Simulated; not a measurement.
## linear Cd chain: one chain at several levels of theory

Wanted: the relaxed geometry and the open channels of the linear Cd chain, by several methods.

Program: an electronic-structure code. Level of theory: DFT PBE, plane waves, PAW; relaxation of a chain's period, in the first sound run; inputs show where later runs differ. Results are calculated unless marked as measured.

**1. Set-up**

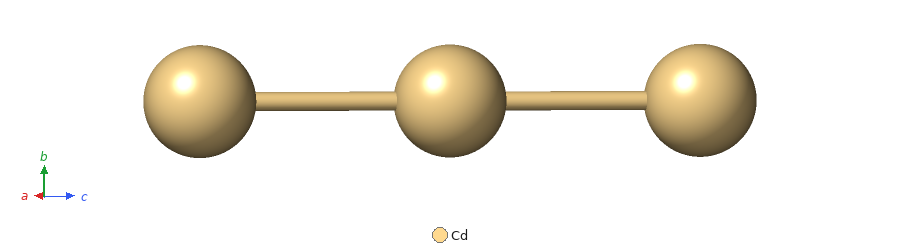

Start, viewed from the side, with the c axis across the page; cadmium orange. 1×1×2 cells are drawn. Some periodic images of atoms are drawn too.

The cell holds 1 atom: 1 Cd. Its edges and angles: a = 7.500 Å, b = 7.500 Å, c = 2.678 Å, α = 90.0°, β = 90.0°, γ = 90.0°. Vacuum lies along a and b. The structure's axis is c.

**2. The relaxed wire, level PBE, cutoff 420 eV**

Band widths follow the bond lengths, so the chain is relaxed first. The atoms and the third cell vector are free; the box across stays fixed as vacuum. Moments are seeded so that a magnetic state can form if it lies lower. A Fermi-Dirac smearing is set since the result may be a metal. The pressure printed is a third of the stress's trace over the whole box, vacuum included; only the stress along the axis is relaxed.

input.yaml reads:

```yaml
crystal:
  lattice:
    - [7.5, 0.0, 0.0]
    - [0.0, 7.5, 0.0]
    - [0.0, 0.0, 2.6784]
  atoms:
    - { symbol: Cd, position: [0.5, 0.5, 0.0], spin: 0.5 }
magnetization:
  spin_polarized: true
kpoints:
  mp_grid: { grid: [1, 1, 30] }
scf:
  occupations: { method: fermi_dirac, width: 0.05 }
hamiltonian:
  xc: pbe
relax:
  cell: { fix: [a, b, alpha, beta, gamma] }
  max_steps: 60
```

Run with:

```bash
$ dft run input.yaml --threads 4 --pin off --max-ram 8192MiB --backend cpu --events-out ev --progress --plain --runs-dir out
```

Numbers of over 12 decimals in the logs are rounded to 6 here.

The program printed:

```text
Engine: dft, aarch64-unknown-linux-gnu
Pseudopotentials: kind: paw
Pseudopotential: Cd, paw, valence charge 20, recommended cutoff 420 eV (normal), Cd.paw
Functional definition: PBE
  parameter kappa = 0.804
  parameter beta = 0.066725
  exchange = pbe_x(kappa = kappa, mu = beta*pi^2/3)
  correlation = pbe_c(beta = beta)
Crystal: 1 atoms, lattice volume = 150.660 Å³
Basis set: ecut = 420 eV, 3009 PW (Γ), exchange–correlation on 108×108×36 points (8 copies of the dense FFT grid, shifted against one another)
Bands: 15, of which v1, the nominal top of the filled ones, is band 10 counted from 1 (9 counted from 0)
Symmetry: 16 space group operations
Space group: P4/mmm (ITA 123), of the structure as read, at distance tolerance 5.3e-5 Å
Magnetic group: BNS 123.339 (UNI 999), of the structure as read, at distance tolerance 5.3e-5 Å
k-points: 16 of 30
Non-local potential: Cd, projectors of the file, l = 0: 3, l = 1: 2, l = 2: 2, l = 3: 1
PAW form: soft (Blöchl's): semilocal exchange-correlation on the pseudo side does not see the compensation charge
PAW one-centre angular grid: Cd, 590 points (default); XC on 64 Gauss nodes
Initial density: superposition of atomic densities (neutral atoms: chi_scale 0, normalization atom)
Starting moments: Σ|m| = 0.5 μB on 1 of 1 site
Initial wavefunctions: pseudopotential atomic-orbital guess
Functional: x = pbe(κ = 0.804, μ = 0.219515), c = pbe(β = 0.066725)
iter 1 solved again at ethr=7.98e-4 eV; its pass at ethr=3.10e-3 eV (dr2=1.60e-1 eV) is discarded
SCF iter   1: F=—  HF=-8253.702353 eV  |F-HF|=—  |Δ(HF+E_count)|=         —  Δρ=1.49e-2 (↑1.49e-2 ↓1.11e-2)  dr2=1.66e-1  dr2_m=2.10e-1  M=0.028 μB ∫|m|=0.032 μB  β_m=0.30  ethr=7.98e-4  ⟨swp⟩=1.0  Hψ=3226  notcnv=0
preconditioner: auto → LDOS  [metal: Δε(μ)=0.112 eV  Ē_g=11.846 eV  σ=0.050 eV  W_gap=0.44  n_scr=20 (ndim 8)  ℏωp=10.5 eV  f_vac=0.711  D(μ)=0.66/eV (n_scr^D=4)]
spin=Collinear: LDOS preconditioning applied to the charge; magnetization (m = ρ↑ − ρ↓) channel mixes plain (no charge-response kernel on spin).
SCF iter   2: F=—  HF=-8253.701094 eV  |F-HF|=—  |Δ(HF+E_count)|=   1.26e-3  Δρ=9.73e-3 (↑9.73e-3 ↓8.83e-3)  dr2=7.64e-2  dr2_m=1.07e-1  M=0.026 μB ∫|m|=0.028 μB  β_m=0.30  ethr=7.98e-4  ⟨swp⟩=2.0  Hψ=602  notcnv=0
SCF iter   3: F=—  HF=-8253.699319 eV  |F-HF|=—  |Δ(HF+E_count)|=   1.77e-3  Δρ=6.99e-3 (↑5.76e-3 ↓6.99e-3)  dr2=1.04e-2  dr2_m=5.48e-2  M=0.025 μB ∫|m|=0.025 μB  β_m=0.30  ethr=3.82e-4  ⟨swp⟩=2.4  Hψ=919  notcnv=0  defer=7
SCF iter   4: F=—  HF=-8253.705304 eV  |F-HF|=—  |Δ(HF+E_count)|=   5.99e-3  Δρ=4.66e-3 (↑4.66e-3 ↓4.40e-3)  dr2=1.96e-3  dr2_m=2.80e-2  M=0.020 μB ∫|m|=0.021 μB  β_m=0.30  ethr=5.18e-5  ⟨swp⟩=2.5  Hψ=908  notcnv=0  defer=13
SCF iter   5: F=—  HF=-8253.708940 eV  |F-HF|=—  |Δ(HF+E_count)|=   3.64e-3  Δρ=3.27e-3 (↑3.20e-3 ↓3.27e-3)  dr2=5.83e-4  dr2_m=1.44e-2  M=0.016 μB ∫|m|=0.017 μB  β_m=0.30  ethr=9.80e-6  ⟨swp⟩=2.0  Hψ=726  notcnv=0  defer=13
SCF iter   6: F=—  HF=-8253.710380 eV  |F-HF|=—  |Δ(HF+E_count)|=   1.44e-3  Δρ=2.31e-3 (↑2.31e-3 ↓2.31e-3)  dr2=6.10e-5  dr2_m=7.36e-3  M=0.014 μB ∫|m|=0.014 μB  β_m=0.30  ethr=2.91e-6  ⟨swp⟩=2.3  Hψ=791  notcnv=0  defer=13
SCF iter   7: F=—  HF=-8253.711090 eV  |F-HF|=—  |Δ(HF+E_count)|=   7.10e-4  Δρ=1.65e-3 (↑1.65e-3 ↓1.65e-3)  dr2=3.60e-6  dr2_m=3.77e-3  M=0.011 μB ∫|m|=0.011 μB  β_m=0.30  ethr=3.05e-7  ⟨swp⟩=2.0  Hψ=788  notcnv=0  defer=13
Mixer restart at iter 7: flushing history
spin-set hold released at iteration 7 (site moments contracting): the magnetisation degrees of freedom join the quasi-Newton model from the next iteration; the mixer history was flushed
SCF iter   8: F=—  HF=-8253.711442 eV  |F-HF|=—  |Δ(HF+E_count)|=   3.51e-4  Δρ=1.18e-3 (↑1.18e-3 ↓1.18e-3)  dr2=2.18e-6  dr2_m=1.93e-3  M=0.010 μB ∫|m|=0.010 μB  β_m=0.65  ethr=1.80e-8  ⟨swp⟩=2.3  Hψ=760  notcnv=0  defer=13
SCF iter   9: F=—  HF=-8253.711819 eV  |F-HF|=—  |Δ(HF+E_count)|=   3.78e-4  Δρ=1.84e-5 (↑1.84e-5 ↓1.81e-5)  dr2=6.82e-8  dr2_m=4.45e-7  M=0.004 μB ∫|m|=0.004 μB  β_m=0.82  ethr=1.09e-8  ⟨swp⟩=3.4  Hψ=1008  notcnv=0  defer=13
SCF iter  10: F=—  HF=-8253.711801 eV  |F-HF|=—  |Δ(HF+E_count)|=   1.88e-5  Δρ=1.15e-5 (↑1.15e-5 ↓1.08e-5)  dr2=2.07e-8  dr2_m=1.68e-7  M=0.002 μB ∫|m|=0.002 μB  β_m=0.91  ethr=3.41e-10  ⟨swp⟩=4.3  Hψ=1420  notcnv=0
SCF iter  11: F=—  HF=-8253.711802 eV  |F-HF|=—  |Δ(HF+E_count)|=   1.47e-6  Δρ=9.05e-6 (↑6.88e-6 ↓9.05e-6)  dr2=1.24e-7  dr2_m=5.00e-8  M=0.001 μB ∫|m|=0.001 μB  β_m=0.80  ethr=1.03e-10  ⟨swp⟩=4.0  Hψ=1418  notcnv=0
SCF iter  12: F=—  HF=-8253.711803 eV  |F-HF|=—  |Δ(HF+E_count)|=   4.07e-7  Δρ=3.30e-6 (↑3.30e-6 ↓2.75e-6)  dr2=2.76e-9  dr2_m=1.19e-8  M=0.001 μB ∫|m|=0.001 μB  β_m=0.87  ethr=1.03e-10  ⟨swp⟩=1.8  Hψ=1535  notcnv=0
SCF iter  13: F=—  HF=-8253.711803 eV  |F-HF|=—  |Δ(HF+E_count)|=   1.23e-7  Δρ=7.99e-7 (↑7.99e-7 ↓6.45e-7)  dr2=1.87e-10  dr2_m=6.68e-10  M=0.000 μB ∫|m|=0.000 μB  β_m=0.90  ethr=1.38e-11  ⟨swp⟩=4.0  Hψ=1210  notcnv=0
SCF iter  14: F=-8253.711803 eV  HF=-8253.711803 eV  |F-HF|=6.91e-11  |Δ(HF+E_count)|=   7.34e-9  Δρ=1.08e-7 (↑1.08e-7 ↓9.11e-8)  dr2=1.16e-11  dr2_m=1.19e-11  M=0.000 μB ∫|m|=0.000 μB  ethr=1.00e-12  ⟨swp⟩=3.0  Hψ=1123  notcnv=0
WARN: the starting moments were not kept: the SCF closed with an absolute magnetisation of 2.1e-5 μB, where they sum to 0.5 μB in size (1 site). That is at most 0.1 of that sum. Measured as dr2_m measures the in/out step, that magnetisation stands 2.0e-11 eV from none, at or under the dr2_threshold of 1.0e-7 eV: it is no larger than a step whose dr2_m would equal this threshold. The system may hold no moment; this SC [...]
SCF 1 converged in 14 iterations: F = -8253.711803 eV  dr2 = 1.16e-11
  greatest PAW one-centre occupation: 1.000 electrons in one spin orbital (limit 2), on the Cd atom at site 0 (counted from 0), in its partial waves of l = 0
relax step   1: F+E_penalty+E_count = -8253.71180265 eV  Δ(F+E_penalty+E_count) = +0.000e0 eV  max|allowed force component| = 0.000e0 eV/Å  Δτ_max = 0.0000 Å  P = +0.725 GPa  Ω = 150.660 Å³  fix = [a, b, alpha, beta, gamma]  reactions: a -0.113, b -0.113 GPa  (14 SCF iters, dr2 threshold 1.00e-7 eV, accepted)
Crystal: 1 atoms, lattice volume = 156.965 Å³
Basis set: ecut = 420 eV, 3129 PW (Γ), exchange–correlation on 108×108×36 points (8 copies of the dense FFT grid, shifted against one another)
Initial density: handed on by an earlier stage of this run
Starting moments: Σ|m| = 0.5 μB on 1 of 1 site; this step starts from the density that it was given
Initial wavefunctions: those handed on with the density
[...]
relax step   5: F+E_penalty+E_count = -8253.82057499 eV  Δ(F+E_penalty+E_count) = -1.236e-2 eV  max|allowed force component| = 0.000e0 eV/Å  Δτ_max = 0.0000 Å  P = -0.077 GPa  Ω = 173.786 Å³  energy of the carried Pulay correction = -1.282e-3 eV  fix = [a, b, alpha, beta, gamma]  reactions: a -0.162, b -0.162 GPa  (7 SCF iters, dr2 threshold 1.00e-7 eV, accepted)
relax step   6: F+E_penalty+E_count = -8253.82059414 eV  Δ(F+E_penalty+E_count) = -1.914e-5 eV  max|allowed force component| = 0.000e0 eV/Å  Δτ_max = 0.0000 Å  P = -0.138 GPa  Ω = 176.373 Å³  energy of the carried Pulay correction = -1.411e-3 eV  fix = [a, b, alpha, beta, gamma]  reactions: a -0.169, b -0.169 GPa  (7 SCF iters, dr2 threshold 2.16e-8 eV, accepted)
relax step   7: F+E_penalty+E_count = -8253.82092017 eV  Δ(F+E_penalty+E_count) = -3.260e-4 eV  max|allowed force component| = 0.000e0 eV/Å  Δτ_max = 0.0000 Å  P = -0.112 GPa  Ω = 175.291 Å³  energy of the carried Pulay correction = -1.357e-3 eV  fix = [a, b, alpha, beta, gamma]  reactions: a -0.166, b -0.166 GPa  (6 SCF iters, dr2 threshold 1.48e-8 eV, accepted)
relax step   8: F+E_penalty+E_count = -8253.82720282 eV  Δ(F+E_penalty+E_count) = -6.283e-3 eV  max|allowed force component| = 0.000e0 eV/Å  Δτ_max = 0.0000 Å  P = -0.040 GPa  Ω = 175.291 Å³  fix = [a, b, alpha, beta, gamma]  reactions: a -0.153, b -0.153 GPa  stress off target by 1.87e-1 GPa on what of the cell is left free  SCF on the basis re-selected at this cell (its energy is not comparable with the rows above)  (7 SCF iters)
relax step   9: F+E_penalty+E_count = -8253.82962527 eV  Δ(F+E_penalty+E_count) = -2.422e-3 eV  max|allowed force component| = 0.000e0 eV/Å  Δτ_max = 0.0000 Å  P = -0.065 GPa  Ω = 178.077 Å³  energy of the carried Pulay correction = -1.304e-4 eV  fix = [a, b, alpha, beta, gamma]  reactions: a -0.153, b -0.153 GPa  (7 SCF iters, dr2 threshold 8.76e-8 eV, accepted)
relax step  10: F+E_penalty+E_count = -8253.83106098 eV  Δ(F+E_penalty+E_count) = -1.436e-3 eV  max|allowed force component| = 0.000e0 eV/Å  Δτ_max = 0.0000 Å  P = -0.092 GPa  Ω = 182.000 Å³  energy of the carried Pulay correction = -3.083e-4 eV  fix = [a, b, alpha, beta, gamma]  reactions: a -0.152, b -0.152 GPa  (7 SCF iters, dr2 threshold 3.00e-8 eV, accepted)
relax step  11: F+E_penalty+E_count = -8253.83113019 eV  Δ(F+E_penalty+E_count) = -6.921e-5 eV  max|allowed force component| = 0.000e0 eV/Å  Δτ_max = 0.0000 Å  P = -0.099 GPa  Ω = 183.273 Å³  energy of the carried Pulay correction = -3.647e-4 eV  fix = [a, b, alpha, beta, gamma]  reactions: a -0.152, b -0.152 GPa  (7 SCF iters, accepted)
iter 1 solved again at ethr=9.67e-8 eV; its pass at ethr=3.10e-3 eV (dr2=1.93e-5 eV) is discarded
SCF iter   1: F=—  HF=-8253.831447 eV  |F-HF|=—  |Δ(HF+E_count)|=         —  Δρ=2.20e-5 (↑2.20e-5 ↓2.20e-5)  dr2=6.31e-7  dr2_m=5.22e-14  M=-0.000 μB ∫|m|=0.000 μB  β_m=0.30  ethr=9.67e-8  ⟨swp⟩=3.0  Hψ=3826  notcnv=0
preconditioner: auto → Resta (q_TF=auto, 1.886 Å⁻¹)  ε∞=1.7  [insulator: Δε(μ)=0.993 eV  Ē_g=11.160 eV  σ=0.050 eV  W_gap=1.00  n_scr=20 (ndim 8)  ℏωp=9.5 eV  f_vac=0.720  D(μ)=0.00/eV (n_scr^D=0)  ε∞_Penn≈1.7  vacuum switching on, ρ_ref=9.0e-3 e/Å³]
spin=Collinear: Resta preconditioning applied to the charge; magnetization (m = ρ↑ − ρ↓) channel mixes plain (no charge-response kernel on spin).
SCF iter   2: F=—  HF=-8253.831436 eV  |F-HF|=—  |Δ(HF+E_count)|=   1.06e-5  Δρ=1.45e-5 (↑1.45e-5 ↓1.45e-5)  dr2=2.56e-7  dr2_m=6.16e-14  M=-0.000 μB ∫|m|=0.000 μB  β_m=0.52  ethr=3.16e-9  ⟨swp⟩=2.4  Hψ=710  notcnv=0
SCF iter   3: F=—  HF=-8253.831439 eV  |F-HF|=—  |Δ(HF+E_count)|=   2.48e-6  Δρ=3.18e-6 (↑3.17e-6 ↓3.18e-6)  dr2=1.13e-8  dr2_m=5.64e-14  M=-0.000 μB ∫|m|=0.000 μB  β_m=0.55  ethr=1.28e-9  ⟨swp⟩=2.5  Hψ=736  notcnv=0
SCF iter   4: F=—  HF=-8253.831439 eV  |F-HF|=—  |Δ(HF+E_count)|=   3.60e-7  Δρ=4.04e-7 (↑4.04e-7 ↓4.04e-7)  dr2=3.44e-10  dr2_m=9.60e-15  M=-0.000 μB ∫|m|=0.000 μB  β_m=0.78  ethr=5.65e-11  ⟨swp⟩=2.8  Hψ=852  notcnv=0
SCF iter   5: F=-8253.831439 eV  HF=-8253.831439 eV  |F-HF|=7.28e-11  |Δ(HF+E_count)|=   2.96e-7  Δρ=2.00e-8 (↑2.00e-8 ↓1.92e-8)  dr2=2.91e-12  dr2_m=4.68e-16  M=-0.000 μB ∫|m|=0.000 μB  ethr=1.00e-12  ⟨swp⟩=3.7  Hψ=1971  notcnv=0
the starting moments were not kept: the SCF closed with an absolute magnetisation of 5.4e-9 μB, where they sum to 0.5 μB in size (1 site). That is at most 0.1 of that sum. Measured as dr2_m measures the in/out step, that magnetisation stands 5.3e-18 eV from none, at or under the dr2_threshold of 1.0e-11 eV: it is no larger than a step whose dr2_m would equal this threshold.
SCF 12 converged in 5 iterations: F = -8253.831439 eV  dr2 = 2.91e-12
relax step  12: F+E_penalty+E_count = -8253.83143947 eV  Δ(F+E_penalty+E_count) = -3.093e-4 eV  max|allowed force component| = 0.000e0 eV/Å  Δτ_max = 0.0000 Å  P = -0.101 GPa  Ω = 183.273 Å³  fix = [a, b, alpha, beta, gamma]  reactions: a -0.152, b -0.152 GPa  stress off target by 2.82e-3 GPa on what of the cell is left free  SCF on the basis re-selected at this cell (its energy is not comparable with the rows above)  (5 SCF iters)
basis re-selected at this cell: Δ(F+E_penalty+E_count) = -3.093e-4 eV, ΔP = -0.001 GPa vs the last step (what re-selecting the basis moved, of the pressure what is left beyond the Pulay correction that the steps carried, after the strain that the cell walked since its last selection, with what the two solves' SCF thresholds leave and, on support functions, any second-order correction that the steps lacked; it is no measure of the basis error at this ecutwfc). This SCF's stress stands 2.82e-3 GPa from its target on what of the cell is left free (relax.cell.stress_tol is 5.00e-2 GPa) and its largest allowed force component is 0.00e0 eV/Å (relax.f_tol is 1.00e-2 eV/Å): [rest of the remark cut]
SCF converged after 5 iterations
Magnetization: -0.0000 μB (10.0000 up, 10.0000 down)
Absolute magnetization: 0.0000 μB (∫|ρ↑−ρ↓|, with the PAW one-centre terms)
Spin contamination: 0.0000 ħ² per cell (⟨S²⟩ above its minimum at these occupations)
Per-site moments (μB) at R_I (Å): [(7.582043922172022e-10, 1.343999)]
Free energy (F): -8253.831439 eV
Harris-Foulkes:  -8253.831439 eV  (|F-HF|=7.28e-11)
Internal energy: -8253.831436 eV  (E = F + TS)
E sigma→0 (E₀):  -8253.831438 eV
Entropy (-TS):   -0.000004 eV (-0.004 meV/atom)
Fermi energy:    -0.993980 eV
--- Per-component energies (eV) ---
  E_band       = -700.195718
  E_kinetic    = 505.116093
  E_local      = -6491.842938  (includes V_loc(G=0)·N_el)
  E_nonlocal   = 31.758543
  E_hartree    = 3007.479310
  E_xc         = -175.516512
  E_vxc        = -219.748124  (∫ρ·V_xc dr)
  E_paw        = -4082.991422  (= ΣΔE_a)
  E_vpaw       = -540.437791  (= ΣTr[D̂ρ^β])
  E_aug_tail   = 0.000014  (compensation charges beyond the density's cutoff)
  E_ewald      = -1047.834524
  E_smearing   = -0.000004  (= −TS)
  E_closure    = -0.000000  (closes the sum)
  Σ components = -8253.831439   (vs F -8253.831439, Δ=0.00e0)
--- Forces (eV/Å), atoms counted from 1 ---
  atom   1  Cd     0.00000000     0.00000000     0.00000000
  max |Σ_I F_I| component: 2.27e-28 eV/Å
--- Stress (GPa, compression-positive) ---
       -0.152394       0.000000       0.000000
        0.000000      -0.152394       0.000000
        0.000000       0.000000       0.002823
  P = ⅓ Tr σ = -0.1007 GPa (-1.007 kbar)
--- Relaxed structure (10 steps of the walk, 10 accepted, 2 SCFs on fresh bases) ---
  F+E_penalty+E_count = -8253.83143947 eV   max|allowed force component| = 0.000e0 eV/Å   (the final SCF, on the basis selected at the relaxed cell)
  cell:  # Å, volume = 183.2726 Å³
    - [7.5, 0.0, 0.0]
    - [0.0, 7.5, 0.0]
    - [0.0, 0.0, 3.258179]
  atoms:
    - { symbol: Cd, position: [0.5, 0.5, 0.0] }
```

The job ended after 14 s (4 threads of Arm Neoverse V2, shared host; peak memory 0.42 GiB).

Step by step:

```csv
step,energy less that of the first step (eV),largest force component (eV/Å),pressure (GPa),volume (Å³)
1,0.0000,0.0000,0.72,150.66
2,-0.0657,0.0000,0.26,156.96
3,-0.0871,0.0000,0.03,161.98
4,-0.0964,0.0000,0.02,166.44
5,-0.1088,0.0000,-0.08,173.79
6,-0.1088,0.0000,-0.14,176.37
7,-0.1091,0.0000,-0.11,175.29
8*,-0.1154,0.0000,-0.04,175.29
9,-0.1178,0.0000,-0.07,178.08
10,-0.1193,0.0000,-0.09,182.00
11,-0.1193,0.0000,-0.10,183.27
12*,-0.1196,0.0000,-0.10,183.27
```

Relaxation steps marked * repeat the geometry before them on a plane-wave basis chosen anew for their cell, so energy and pressure can jump there.

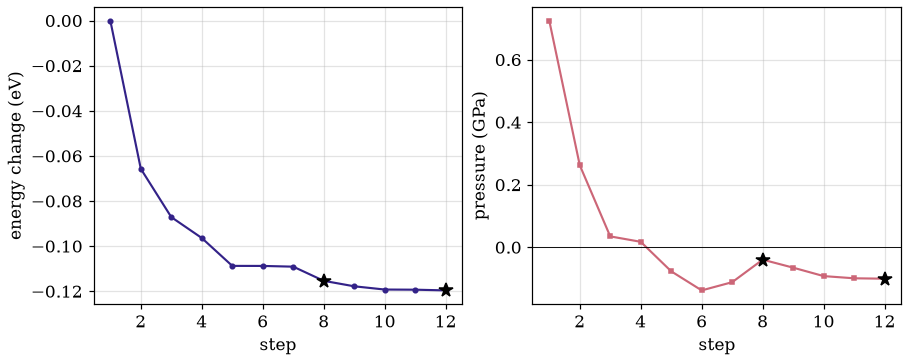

Energy and pressure along the relaxation. Stars mark steps on a basis chosen anew.

```csv
cell as run,before,after,change
c (Å),2.678,3.258,+21.6 %
```

Final coordinates:

```cif
data_structure
_symmetry_space_group_name_H-M 'P 1'
_symmetry_Int_Tables_number 1
_cell_length_a 7.5000
_cell_length_b 7.5000
_cell_length_c 3.2582
_cell_angle_alpha 90.000
_cell_angle_beta 90.000
_cell_angle_gamma 90.000
_cell_volume 183.27
loop_
_atom_site_label
_atom_site_type_symbol
_atom_site_fract_x
_atom_site_fract_y
_atom_site_fract_z
_atom_site_occupancy
Cd1 Cd 0.50000 0.50000 0.00000 1
```

Numbers from this step:

| Item | Value |
| --- | --- |
| cell length along the wire | 3.258 Å |

The cell's length comes to 3.258 Å with no moment. That is +22 % against the start, more than a small adjustment.

The cell grew by 21.6 % in its periodic edges.

[end of part 1 of 3]

[Logs are printed without paths, hosts, clocks, repeated set-up lines and the standing remarks that a program may print on its own settings, such as how far it seeks lower states.]

[Hosts, paths, dates, database ids (printed as entryN), source tags and the programs' standing remarks are cut or masked in the printed files.]
